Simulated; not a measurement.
# Molecular dynamics of WHCl$_{4}$OF (part 1 of 5)

The run: molecular dynamics of WHCl$_{4}$OF. Method and program: RHF/def2-SVP.

It belongs to a series of runs on one base structure; here: dynamics from the last frame of an earlier run.

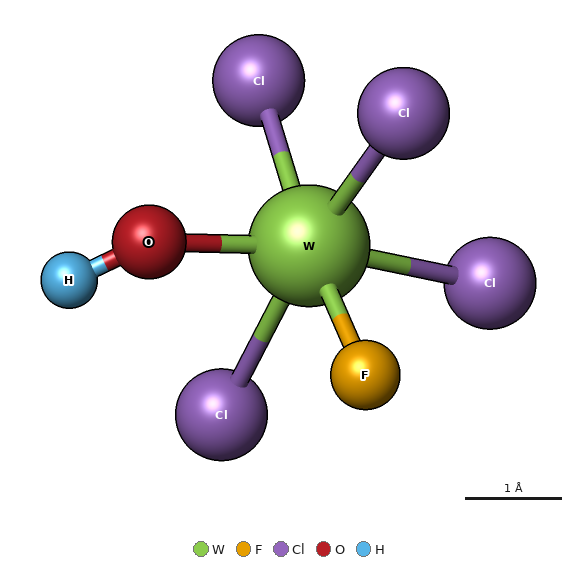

The input geometry (ball-and-stick view, seen at a tilt). Sticks mark near contacts. Bond lengths as drawn: Cl–W 2.22 to 2.39 Å, F–W 1.85 Å, H–O 0.93 Å and O–W 1.81 Å.

The input:
```yaml
crystal:
  periodic: [false, false, false]
  atoms:
    - { symbol: W, position_ang: [0.052022, -0.00911, -0.123864] }
    - { symbol: F, position_ang: [0.075441, 0.049798, 1.721244] }
    - { symbol: Cl, position_ang: [2.265436, 0.025484, 0.021859] }
    - { symbol: O, position_ang: [-0.214727, 1.7761, -0.299961] }
    - { symbol: H, position_ang: [-0.891936, 2.408098, -0.333823] }
    - { symbol: Cl, position_ang: [-2.322486, -0.066522, 0.09695] }
    - { symbol: Cl, position_ang: [-0.170842, -2.318831, 0.045862] }
    - { symbol: Cl, position_ang: [0.128024, -0.267384, -2.399681] }
basis:
  gaussian: { orbitals: def2-SVP }
hamiltonian:
  xc: hf
md:
  timestep: 0.25
  n_steps: 150
  ensemble: nvt_langevin
  temperature: 500.0
  initial_velocities: maxwell_boltzmann
  seed: 496465
  friction: 0.02
```

Hardware: 2 threads of Arm Neoverse V2, 24 GiB of memory available, shared host.

Command:
```bash
dft run input.yaml --threads 2 --pin off --max-ram 3072MiB --backend cpu --events-out ev --progress --plain --runs-dir out
```

The program's output:
```
Engine: dft, aarch64-unknown-linux-gnu
Functional definition: HF
  exchange = exact_x
  correlation = 0
1375 factors; integrals over basis functions are off by at most 3.3e-4 eV
mean field evaluation 1: about -56552.9333 eV, gradient 7.0e1 eV
mean field evaluation 2: about -56553.2269 eV, gradient 7.0e1 eV
mean field evaluation 4: about -56563.8465 eV, gradient 6.5e0 eV
mean field evaluation 8: about -56563.9817 eV, gradient 9.9e-1 eV
mean field evaluation 16: about -56525.8895 eV, gradient 6.5e1 eV
mean field -56563.98768084 eV, -2078.6882068231 hartree, gradient 2.2e-5 eV, S^2 0.000000; 1 other end points of the search recorded, 0 dependent functions left out
the calculation of the forces begins
reference -56563.98768084 eV, -2078.6882068231 hartree; 50, 50 occupied and 87, 87 virtual orbitals, 1375 factors
md step     0: t =     0.00 fs  T =   437.5 K  F+E_penalty+E_count = -56563.98768084 eV  E_kin = 0.452410 eV  (59 SCF iters)
these checks for a lower state are left out or cut short: starts, cluster_reference, orbital_swaps, neighbouring_geometries, increment
1375 factors; integrals over basis functions are off by at most 3.2e-4 eV
mean field -56563.98626405 eV, -2078.6881547570 hartree, gradient 2.5e-5 eV, S^2 0.000000; 0 other end points of the search recorded, 0 dependent functions left out
the calculation of the forces begins
reference -56563.98626405 eV, -2078.6881547570 hartree; 50, 50 occupied and 87, 87 virtual orbitals, 1375 factors
md step     1: t =     0.25 fs  T =   444.3 K  F+E_penalty+E_count = -56563.98626405 eV  E_kin = 0.459399 eV  (45 SCF iters)
[... from here on the SCF iterations and repeated set-up lines of each step are left out, up to the last step ...]
md step     2: t =     0.50 fs  T =   421.5 K  F+E_penalty+E_count = -56563.98596587 eV  E_kin = 0.435904 eV  (45 SCF iters)
md step     3: t =     0.75 fs  T =   447.7 K  F+E_penalty+E_count = -56563.98719870 eV  E_kin = 0.462972 eV  (45 SCF iters)
md step     4: t =     1.00 fs  T =   445.0 K  F+E_penalty+E_count = -56563.99005280 eV  E_kin = 0.460139 eV  (44 SCF iters)
md step     5: t =     1.25 fs  T =   470.1 K  F+E_penalty+E_count = -56563.99379900 eV  E_kin = 0.486100 eV  (45 SCF iters)
md step     6: t =     1.50 fs  T =   481.1 K  F+E_penalty+E_count = -56563.99768206 eV  E_kin = 0.497486 eV  (44 SCF iters)
md step     7: t =     1.75 fs  T =   478.0 K  F+E_penalty+E_count = -56564.00101120 eV  E_kin = 0.494270 eV  (45 SCF iters)
md step     8: t =     2.00 fs  T =   482.8 K  F+E_penalty+E_count = -56564.00302898 eV  E_kin = 0.499250 eV  (45 SCF iters)
md step     9: t =     2.25 fs  T =   466.2 K  F+E_penalty+E_count = -56564.00299555 eV  E_kin = 0.482087 eV  (45 SCF iters)
md step    10: t =     2.50 fs  T =   479.3 K  F+E_penalty+E_count = -56564.00062042 eV  E_kin = 0.495681 eV  (45 SCF iters)
md step    11: t =     2.75 fs  T =   479.6 K  F+E_penalty+E_count = -56563.99593033 eV  E_kin = 0.495918 eV  (45 SCF iters)
md step    12: t =     3.00 fs  T =   491.7 K  F+E_penalty+E_count = -56563.98893532 eV  E_kin = 0.508436 eV  (45 SCF iters)
md step    13: t =     3.25 fs  T =   471.9 K  F+E_penalty+E_count = -56563.98035453 eV  E_kin = 0.487998 eV  (45 SCF iters)
md step    14: t =     3.50 fs  T =   443.3 K  F+E_penalty+E_count = -56563.97230985 eV  E_kin = 0.458450 eV  (45 SCF iters)
md step    15: t =     3.75 fs  T =   447.0 K  F+E_penalty+E_count = -56563.96686857 eV  E_kin = 0.462246 eV  (45 SCF iters)
md step    16: t =     4.00 fs  T =   426.6 K  F+E_penalty+E_count = -56563.96350023 eV  E_kin = 0.441145 eV  (45 SCF iters)
md step    17: t =     4.25 fs  T =   414.6 K  F+E_penalty+E_count = -56563.96061000 eV  E_kin = 0.428712 eV  (45 SCF iters)
md step    18: t =     4.50 fs  T =   438.3 K  F+E_penalty+E_count = -56563.95856485 eV  E_kin = 0.453207 eV  (45 SCF iters)
md step    19: t =     4.75 fs  T =   436.8 K  F+E_penalty+E_count = -56563.95787730 eV  E_kin = 0.451727 eV  (45 SCF iters)
md step    20: t =     5.00 fs  T =   425.5 K  F+E_penalty+E_count = -56563.95783982 eV  E_kin = 0.439988 eV  (45 SCF iters)
md step    21: t =     5.25 fs  T =   444.5 K  F+E_penalty+E_count = -56563.95859992 eV  E_kin = 0.459607 eV  (45 SCF iters)
md step    22: t =     5.50 fs  T =   448.1 K  F+E_penalty+E_count = -56563.95994689 eV  E_kin = 0.463371 eV  (45 SCF iters)
md step    23: t =     5.75 fs  T =   434.8 K  F+E_penalty+E_count = -56563.96103591 eV  E_kin = 0.449669 eV  (44 SCF iters)
md step    24: t =     6.00 fs  T =   429.1 K  F+E_penalty+E_count = -56563.96106710 eV  E_kin = 0.443737 eV  (44 SCF iters)
md step    25: t =     6.25 fs  T =   444.5 K  F+E_penalty+E_count = -56563.95974300 eV  E_kin = 0.459630 eV  (44 SCF iters)
md step    26: t =     6.50 fs  T =   459.4 K  F+E_penalty+E_count = -56563.95698464 eV  E_kin = 0.475096 eV  (70 SCF iters)
md step    27: t =     6.75 fs  T =   461.5 K  F+E_penalty+E_count = -56563.95285767 eV  E_kin = 0.477279 eV  (44 SCF iters)
md step    28: t =     7.00 fs  T =   479.1 K  F+E_penalty+E_count = -56563.94740856 eV  E_kin = 0.495468 eV  (44 SCF iters)
md step    29: t =     7.25 fs  T =   435.8 K  F+E_penalty+E_count = -56563.94084352 eV  E_kin = 0.450685 eV  (44 SCF iters)
md step    30: t =     7.50 fs  T =   394.6 K  F+E_penalty+E_count = -56563.93378939 eV  E_kin = 0.408049 eV  (44 SCF iters)
md step    31: t =     7.75 fs  T =   384.9 K  F+E_penalty+E_count = -56563.92750578 eV  E_kin = 0.398004 eV  (44 SCF iters)
md step    32: t =     8.00 fs  T =   387.6 K  F+E_penalty+E_count = -56563.92262535 eV  E_kin = 0.400763 eV  (44 SCF iters)
md step    33: t =     8.25 fs  T =   382.7 K  F+E_penalty+E_count = -56563.91807220 eV  E_kin = 0.395768 eV  (44 SCF iters)
md step    34: t =     8.50 fs  T =   367.3 K  F+E_penalty+E_count = -56563.91400906 eV  E_kin = 0.379842 eV  (44 SCF iters)
md step    35: t =     8.75 fs  T =   382.8 K  F+E_penalty+E_count = -56563.91190715 eV  E_kin = 0.395828 eV  (44 SCF iters)
md step    36: t =     9.00 fs  T =   374.2 K  F+E_penalty+E_count = -56563.91121901 eV  E_kin = 0.386944 eV  (44 SCF iters)
md step    37: t =     9.25 fs  T =   356.9 K  F+E_penalty+E_count = -56563.91066189 eV  E_kin = 0.369026 eV  (43 SCF iters)
md step    38: t =     9.50 fs  T =   365.9 K  F+E_penalty+E_count = -56563.90996634 eV  E_kin = 0.378338 eV  (44 SCF iters)
md step    39: t =     9.75 fs  T =   344.7 K  F+E_penalty+E_count = -56563.90911600 eV  E_kin = 0.356442 eV  (44 SCF iters)
md step    40: t =    10.00 fs  T =   322.5 K  F+E_penalty+E_count = -56563.90793454 eV  E_kin = 0.333472 eV  (44 SCF iters)
md step    41: t =    10.25 fs  T =   326.9 K  F+E_penalty+E_count = -56563.90633442 eV  E_kin = 0.338000 eV  (44 SCF iters)
md step    42: t =    10.50 fs  T =   312.1 K  F+E_penalty+E_count = -56563.90443116 eV  E_kin = 0.322741 eV  (44 SCF iters)
md step    43: t =    10.75 fs  T =   303.5 K  F+E_penalty+E_count = -56563.90212130 eV  E_kin = 0.313891 eV  (44 SCF iters)
md step    44: t =    11.00 fs  T =   311.0 K  F+E_penalty+E_count = -56563.89937028 eV  E_kin = 0.321576 eV  (44 SCF iters)
md step    45: t =    11.25 fs  T =   339.7 K  F+E_penalty+E_count = -56563.89645814 eV  E_kin = 0.351256 eV  (44 SCF iters)
md step    46: t =    11.50 fs  T =   332.1 K  F+E_penalty+E_count = -56563.89385548 eV  E_kin = 0.343405 eV  (44 SCF iters)
md step    47: t =    11.75 fs  T =   364.2 K  F+E_penalty+E_count = -56563.89209247 eV  E_kin = 0.376603 eV  (45 SCF iters)
md step    48: t =    12.00 fs  T =   369.7 K  F+E_penalty+E_count = -56563.89101036 eV  E_kin = 0.382291 eV  (44 SCF iters)
md step    49: t =    12.25 fs  T =   372.9 K  F+E_penalty+E_count = -56563.89021778 eV  E_kin = 0.385640 eV  (44 SCF iters)
md step    50: t =    12.50 fs  T =   368.0 K  F+E_penalty+E_count = -56563.88992005 eV  E_kin = 0.380567 eV  (44 SCF iters)
md step    51: t =    12.75 fs  T =   392.6 K  F+E_penalty+E_count = -56563.89005809 eV  E_kin = 0.405936 eV  (44 SCF iters)
md step    52: t =    13.00 fs  T =   377.0 K  F+E_penalty+E_count = -56563.89025899 eV  E_kin = 0.389864 eV  (44 SCF iters)
md step    53: t =    13.25 fs  T =   378.1 K  F+E_penalty+E_count = -56563.88998172 eV  E_kin = 0.391022 eV  (44 SCF iters)
md step    54: t =    13.50 fs  T =   398.4 K  F+E_penalty+E_count = -56563.88914811 eV  E_kin = 0.411976 eV  (44 SCF iters)
md step    55: t =    13.75 fs  T =   406.9 K  F+E_penalty+E_count = -56563.88826297 eV  E_kin = 0.420760 eV  (44 SCF iters)
md step    56: t =    14.00 fs  T =   382.1 K  F+E_penalty+E_count = -56563.88764599 eV  E_kin = 0.395092 eV  (44 SCF iters)
md step    57: t =    14.25 fs  T =   387.4 K  F+E_penalty+E_count = -56563.88718108 eV  E_kin = 0.400640 eV  (44 SCF iters)
md step    58: t =    14.50 fs  T =   375.5 K  F+E_penalty+E_count = -56563.88649410 eV  E_kin = 0.388256 eV  (84 SCF iters)
md step    59: t =    14.75 fs  T =   343.3 K  F+E_penalty+E_count = -56563.88566642 eV  E_kin = 0.355034 eV  (44 SCF iters)
md step    60: t =    15.00 fs  T =   338.4 K  F+E_penalty+E_count = -56563.88483607 eV  E_kin = 0.349922 eV  (44 SCF iters)
md step    61: t =    15.25 fs  T =   332.3 K  F+E_penalty+E_count = -56563.88405618 eV  E_kin = 0.343655 eV  (44 SCF iters)
md step    62: t =    15.50 fs  T =   286.0 K  F+E_penalty+E_count = -56563.88355421 eV  E_kin = 0.295767 eV  (44 SCF iters)
md step    63: t =    15.75 fs  T =   281.1 K  F+E_penalty+E_count = -56563.88311364 eV  E_kin = 0.290632 eV  (45 SCF iters)
md step    64: t =    16.00 fs  T =   289.1 K  F+E_penalty+E_count = -56563.88225910 eV  E_kin = 0.298918 eV  (44 SCF iters)
md step    65: t =    16.25 fs  T =   279.2 K  F+E_penalty+E_count = -56563.88133119 eV  E_kin = 0.288670 eV  (44 SCF iters)
md step    66: t =    16.50 fs  T =   309.1 K  F+E_penalty+E_count = -56563.88061484 eV  E_kin = 0.319662 eV  (44 SCF iters)
md step    67: t =    16.75 fs  T =   289.7 K  F+E_penalty+E_count = -56563.87963539 eV  E_kin = 0.299528 eV  (44 SCF iters)
md step    68: t =    17.00 fs  T =   284.8 K  F+E_penalty+E_count = -56563.87877118 eV  E_kin = 0.294456 eV  (44 SCF iters)
md step    69: t =    17.25 fs  T =   280.8 K  F+E_penalty+E_count = -56563.87874336 eV  E_kin = 0.290354 eV  (45 SCF iters)
md step    70: t =    17.50 fs  T =   263.0 K  F+E_penalty+E_count = -56563.87949852 eV  E_kin = 0.271937 eV  (44 SCF iters)
md step    71: t =    17.75 fs  T =   271.3 K  F+E_penalty+E_count = -56563.88050362 eV  E_kin = 0.280550 eV  (44 SCF iters)
md step    72: t =    18.00 fs  T =   303.8 K  F+E_penalty+E_count = -56563.88181855 eV  E_kin = 0.314198 eV  (44 SCF iters)
md step    73: t =    18.25 fs  T =   287.1 K  F+E_penalty+E_count = -56563.88354651 eV  E_kin = 0.296893 eV  (45 SCF iters)
md step    74: t =    18.50 fs  T =   268.8 K  F+E_penalty+E_count = -56563.88549563 eV  E_kin = 0.278003 eV  (45 SCF iters)
md step    75: t =    18.75 fs  T =   258.3 K  F+E_penalty+E_count = -56563.88797718 eV  E_kin = 0.267075 eV  (45 SCF iters)
md step    76: t =    19.00 fs  T =   281.7 K  F+E_penalty+E_count = -56563.89073048 eV  E_kin = 0.291265 eV  (45 SCF iters)
md step    77: t =    19.25 fs  T =   288.4 K  F+E_penalty+E_count = -56563.89319718 eV  E_kin = 0.298267 eV  (45 SCF iters)
md step    78: t =    19.50 fs  T =   293.1 K  F+E_penalty+E_count = -56563.89513167 eV  E_kin = 0.303128 eV  (45 SCF iters)
md step    79: t =    19.75 fs  T =   277.3 K  F+E_penalty+E_count = -56563.89668667 eV  E_kin = 0.286732 eV  (45 SCF iters)
md step    80: t =    20.00 fs  T =   311.4 K  F+E_penalty+E_count = -56563.89823380 eV  E_kin = 0.322030 eV  (46 SCF iters)
md step    81: t =    20.25 fs  T =   326.2 K  F+E_penalty+E_count = -56563.89971584 eV  E_kin = 0.337329 eV  (45 SCF iters)
md step    82: t =    20.50 fs  T =   319.3 K  F+E_penalty+E_count = -56563.90129965 eV  E_kin = 0.330230 eV  (47 SCF iters)
md step    83: t =    20.75 fs  T =   307.7 K  F+E_penalty+E_count = -56563.90267587 eV  E_kin = 0.318156 eV  (46 SCF iters)
md step    84: t =    21.00 fs  T =   325.5 K  F+E_penalty+E_count = -56563.90380951 eV  E_kin = 0.336623 eV  (46 SCF iters)
md step    85: t =    21.25 fs  T =   331.1 K  F+E_penalty+E_count = -56563.90484165 eV  E_kin = 0.342353 eV  (46 SCF iters)
md step    86: t =    21.50 fs  T =   325.7 K  F+E_penalty+E_count = -56563.90550155 eV  E_kin = 0.336782 eV  (46 SCF iters)
md step    87: t =    21.75 fs  T =   322.3 K  F+E_penalty+E_count = -56563.90582515 eV  E_kin = 0.333274 eV  (45 SCF iters)
md step    88: t =    22.00 fs  T =   332.0 K  F+E_penalty+E_count = -56563.90653256 eV  E_kin = 0.343344 eV  (46 SCF iters)
md step    89: t =    22.25 fs  T =   326.4 K  F+E_penalty+E_count = -56563.90822414 eV  E_kin = 0.337476 eV  (46 SCF iters)
md step    90: t =    22.50 fs  T =   311.7 K  F+E_penalty+E_count = -56563.91068576 eV  E_kin = 0.322361 eV  (46 SCF iters)
md step    91: t =    22.75 fs  T =   345.7 K  F+E_penalty+E_count = -56563.91354078 eV  E_kin = 0.357490 eV  (46 SCF iters)
md step    92: t =    23.00 fs  T =   338.2 K  F+E_penalty+E_count = -56563.91642460 eV  E_kin = 0.349740 eV  (46 SCF iters)
md step    93: t =    23.25 fs  T =   333.9 K  F+E_penalty+E_count = -56563.91903029 eV  E_kin = 0.345254 eV  (46 SCF iters)
md step    94: t =    23.50 fs  T =   336.0 K  F+E_penalty+E_count = -56563.92111260 eV  E_kin = 0.347497 eV  (46 SCF iters)
md step    95: t =    23.75 fs  T =   313.6 K  F+E_penalty+E_count = -56563.92288004 eV  E_kin = 0.324275 eV  (46 SCF iters)
md step    96: t =    24.00 fs  T =   296.8 K  F+E_penalty+E_count = -56563.92439646 eV  E_kin = 0.306948 eV  (72 SCF iters)
md step    97: t =    24.25 fs  T =   310.1 K  F+E_penalty+E_count = -56563.92558379 eV  E_kin = 0.320647 eV  (46 SCF iters)
md step    98: t =    24.50 fs  T =   289.3 K  F+E_penalty+E_count = -56563.92660994 eV  E_kin = 0.299195 eV  (46 SCF iters)
md step    99: t =    24.75 fs  T =   298.8 K  F+E_penalty+E_count = -56563.92758033 eV  E_kin = 0.308973 eV  (46 SCF iters)
md step   100: t =    25.00 fs  T =   302.5 K  F+E_penalty+E_count = -56563.92831324 eV  E_kin = 0.312861 eV  (47 SCF iters)
md step   101: t =    25.25 fs  T =   337.6 K  F+E_penalty+E_count = -56563.92873730 eV  E_kin = 0.349121 eV  (45 SCF iters)
md step   102: t =    25.50 fs  T =   325.2 K  F+E_penalty+E_count = -56563.92907649 eV  E_kin = 0.336301 eV  (45 SCF iters)
md step   103: t =    25.75 fs  T =   314.3 K  F+E_penalty+E_count = -56563.92945483 eV  E_kin = 0.324995 eV  (45 SCF iters)
md step   104: t =    26.00 fs  T =   312.4 K  F+E_penalty+E_count = -56563.93008068 eV  E_kin = 0.323075 eV  (45 SCF iters)
md step   105: t =    26.25 fs  T =   300.3 K  F+E_penalty+E_count = -56563.93078520 eV  E_kin = 0.310487 eV  (45 SCF iters)
md step   106: t =    26.50 fs  T =   299.1 K  F+E_penalty+E_count = -56563.93132816 eV  E_kin = 0.309327 eV  (45 SCF iters)
md step   107: t =    26.75 fs  T =   325.9 K  F+E_penalty+E_count = -56563.93169243 eV  E_kin = 0.336960 eV  (46 SCF iters)
md step   108: t =    27.00 fs  T =   332.1 K  F+E_penalty+E_count = -56563.93160706 eV  E_kin = 0.343468 eV  (45 SCF iters)
md step   109: t =    27.25 fs  T =   311.7 K  F+E_penalty+E_count = -56563.93097843 eV  E_kin = 0.322339 eV  (45 SCF iters)
md step   110: t =    27.50 fs  T =   301.2 K  F+E_penalty+E_count = -56563.92980570 eV  E_kin = 0.311480 eV  (45 SCF iters)
md step   111: t =    27.75 fs  T =   282.7 K  F+E_penalty+E_count = -56563.92812942 eV  E_kin = 0.292376 eV  (45 SCF iters)
md step   112: t =    28.00 fs  T =   274.7 K  F+E_penalty+E_count = -56563.92609424 eV  E_kin = 0.284061 eV  (45 SCF iters)
md step   113: t =    28.25 fs  T =   260.7 K  F+E_penalty+E_count = -56563.92391603 eV  E_kin = 0.269608 eV  (47 SCF iters)
md step   114: t =    28.50 fs  T =   259.5 K  F+E_penalty+E_count = -56563.92189005 eV  E_kin = 0.268335 eV  (46 SCF iters)
md step   115: t =    28.75 fs  T =   268.7 K  F+E_penalty+E_count = -56563.92023246 eV  E_kin = 0.277811 eV  (47 SCF iters)
md step   116: t =    29.00 fs  T =   280.9 K  F+E_penalty+E_count = -56563.91835383 eV  E_kin = 0.290476 eV  (46 SCF iters)
md step   117: t =    29.25 fs  T =   286.0 K  F+E_penalty+E_count = -56563.91596323 eV  E_kin = 0.295721 eV  (47 SCF iters)
md step   118: t =    29.50 fs  T =   264.0 K  F+E_penalty+E_count = -56563.91330921 eV  E_kin = 0.273005 eV  (47 SCF iters)
md step   119: t =    29.75 fs  T =   246.0 K  F+E_penalty+E_count = -56563.91037410 eV  E_kin = 0.254403 eV  (47 SCF iters)
md step   120: t =    30.00 fs  T =   236.4 K  F+E_penalty+E_count = -56563.90774212 eV  E_kin = 0.244441 eV  (47 SCF iters)
md step   121: t =    30.25 fs  T =   231.2 K  F+E_penalty+E_count = -56563.90579878 eV  E_kin = 0.239103 eV  (46 SCF iters)
md step   122: t =    30.50 fs  T =   242.7 K  F+E_penalty+E_count = -56563.90401936 eV  E_kin = 0.251015 eV  (46 SCF iters)
md step   123: t =    30.75 fs  T =   253.2 K  F+E_penalty+E_count = -56563.90198942 eV  E_kin = 0.261812 eV  (46 SCF iters)
md step   124: t =    31.00 fs  T =   238.9 K  F+E_penalty+E_count = -56563.89970789 eV  E_kin = 0.247076 eV  (46 SCF iters)
md step   125: t =    31.25 fs  T =   238.2 K  F+E_penalty+E_count = -56563.89692850 eV  E_kin = 0.246309 eV  (45 SCF iters)
md step   126: t =    31.50 fs  T =   240.8 K  F+E_penalty+E_count = -56563.89339436 eV  E_kin = 0.248991 eV  (45 SCF iters)
md step   127: t =    31.75 fs  T =   241.6 K  F+E_penalty+E_count = -56563.88960274 eV  E_kin = 0.249876 eV  (45 SCF iters)
md step   128: t =    32.00 fs  T =   218.9 K  F+E_penalty+E_count = -56563.88596837 eV  E_kin = 0.226398 eV  (72 SCF iters)
md step   129: t =    32.25 fs  T =   226.8 K  F+E_penalty+E_count = -56563.88227451 eV  E_kin = 0.234532 eV  (45 SCF iters)
md step   130: t =    32.50 fs  T =   224.0 K  F+E_penalty+E_count = -56563.87831192 eV  E_kin = 0.231642 eV  (46 SCF iters)
md step   131: t =    32.75 fs  T =   220.1 K  F+E_penalty+E_count = -56563.87423487 eV  E_kin = 0.227578 eV  (45 SCF iters)
md step   132: t =    33.00 fs  T =   220.0 K  F+E_penalty+E_count = -56563.87039597 eV  E_kin = 0.227456 eV  (46 SCF iters)
md step   133: t =    33.25 fs  T =   221.6 K  F+E_penalty+E_count = -56563.86663197 eV  E_kin = 0.229195 eV  (45 SCF iters)
md step   134: t =    33.50 fs  T =   206.7 K  F+E_penalty+E_count = -56563.86257158 eV  E_kin = 0.213758 eV  (45 SCF iters)
md step   135: t =    33.75 fs  T =   189.8 K  F+E_penalty+E_count = -56563.85829637 eV  E_kin = 0.196301 eV  (45 SCF iters)
md step   136: t =    34.00 fs  T =   175.3 K  F+E_penalty+E_count = -56563.85411579 eV  E_kin = 0.181297 eV  (45 SCF iters)
md step   137: t =    34.25 fs  T =   179.4 K  F+E_penalty+E_count = -56563.85013599 eV  E_kin = 0.185534 eV  (46 SCF iters)
md step   138: t =    34.50 fs  T =   157.4 K  F+E_penalty+E_count = -56563.84627050 eV  E_kin = 0.162781 eV  (45 SCF iters)
md step   139: t =    34.75 fs  T =   160.7 K  F+E_penalty+E_count = -56563.84252654 eV  E_kin = 0.166222 eV  (45 SCF iters)
md step   140: t =    35.00 fs  T =   169.6 K  F+E_penalty+E_count = -56563.83881591 eV  E_kin = 0.175389 eV  (45 SCF iters)
md step   141: t =    35.25 fs  T =   172.5 K  F+E_penalty+E_count = -56563.83542434 eV  E_kin = 0.178411 eV  (45 SCF iters)
md step   142: t =    35.50 fs  T =   155.3 K  F+E_penalty+E_count = -56563.83250551 eV  E_kin = 0.160623 eV  (45 SCF iters)
md step   143: t =    35.75 fs  T =   156.4 K  F+E_penalty+E_count = -56563.82966849 eV  E_kin = 0.161688 eV  (45 SCF iters)
md step   144: t =    36.00 fs  T =   173.7 K  F+E_penalty+E_count = -56563.82690352 eV  E_kin = 0.179618 eV  (45 SCF iters)
md step   145: t =    36.25 fs  T =   177.6 K  F+E_penalty+E_count = -56563.82451167 eV  E_kin = 0.183658 eV  (45 SCF iters)
md step   146: t =    36.50 fs  T =   181.2 K  F+E_penalty+E_count = -56563.82213808 eV  E_kin = 0.187329 eV  (45 SCF iters)
md step   147: t =    36.75 fs  T =   184.0 K  F+E_penalty+E_count = -56563.82017245 eV  E_kin = 0.190316 eV  (45 SCF iters)
md step   148: t =    37.00 fs  T =   199.2 K  F+E_penalty+E_count = -56563.81879009 eV  E_kin = 0.206013 eV  (45 SCF iters)
```

Cost: the run behind this (8 atoms in its input) took 8.7 min of wall time on 2 threads of Arm Neoverse V2. The machine was shared with other jobs. The program was a development build.
